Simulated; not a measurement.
# HNOZn (triplet): what the fields show

Input file:

```
crystal:
  periodic: [false, false, false]
  atoms:
    - symbol: N
      position_ang: [-2.401931, -0.943024, -1.031254]
    - symbol: O
      position_ang: [-3.517513, -1.257603, -1.375091]
    - symbol: Zn
      position_ang: [-0.814981, -0.205962, -1.577338]
    - symbol: H
      position_ang: [0.557980, 0.364928, -1.811028]
basis:
  gaussian: {orbitals: def2-TZVPD}
magnetization: {spin_polarized: true, initial_magnetization: 2}
hamiltonian: {xc: {name: PBE0}}
output: {forces: true, orbitals: {seedname: orbitals}}
```

Launched as:

```sh
dft run input.yaml --threads 2 --pin off --max-ram 4350MiB --events-out events.jsonl --progress --plain --runs-dir runs
```

Geometry: r2SCAN-D4/def2-TZVP.

All numbers below come from isolated molecule in a Gaussian basis; Kohn-Sham density functional theory, functional PBE0.

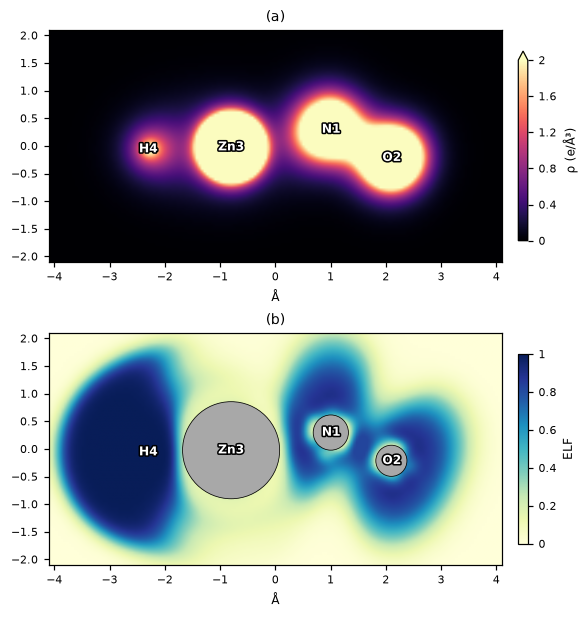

Figure 1. (a) electron density; (b) ELF on the molecular plane. Grey discs cover the atomic cores in the ELF map.

Interpret the plot.

Answer. The section cuts through N, O, Zn and H sites.
N–O (1.21 Å): the density is about 3.5 e/Å³ at the midpoint; the ELF peaks at about 0.80 between the atoms, as expected for a covalent bond.
Zn–N (1.83 Å): the density is about 0.83 e/Å³ at the midpoint; the ELF peaks at about 0.85 in the valence shell of N, 0.6 Å from its nucleus, and is about 0.20 at the midpoint.
Zn–H (1.51 Å): ρ at the midpoint is about 1.2 e/Å³; the ELF climbs to about 1 towards the hydrogen.
The ELF also peaks beside O2 and N1, away from the bonds: non-bonding electrons, paired or unpaired.

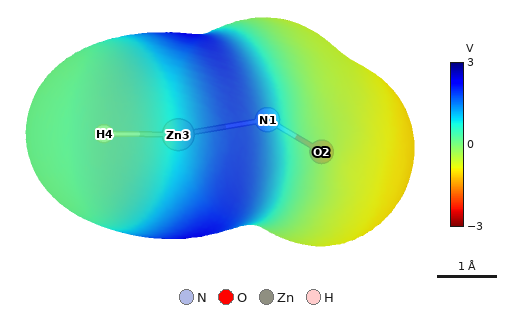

Figure 2. The molecular electrostatic potential painted on the density surface at 0.002 e/bohr³, seen at a tilt; the colour scale runs from red (negative) to blue (positive).

Which sites attract a positive test charge, and which a negative one?

Answer. A positive charge is drawn to the negative regions and a negative charge to the positive ones. The most negative region (about −1.1 V) lies over O2, the most positive (about +2.3 V) over Zn3. O2 is a likely acceptor of a hydrogen bond.

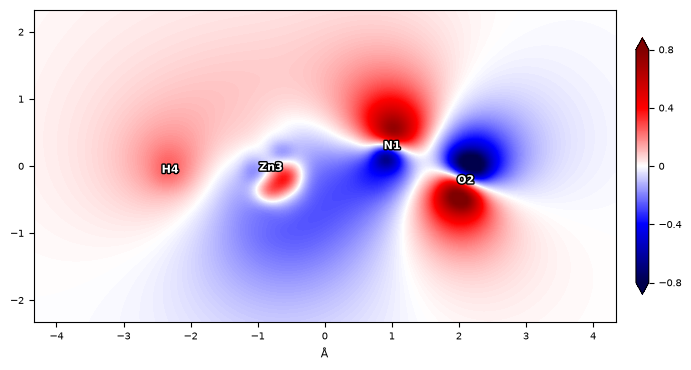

Figure 3. The LUMO (β) on the molecular plane (values in Å⁻³ᐟ²; the overall sign is arbitrary).

What is the character of this orbital?

Answer. By Hirshfeld shares it lies mainly on Zn3 (about 40 %), N1 (about 25 %) and O2 (about 25 %). Its energy is −1.95 eV.

The run behind this (4 atoms in its input) needed 4.2 s of wall time on 2 threads of Arm Neoverse V1. The host was shared, so the time is rough. The program was a development build.
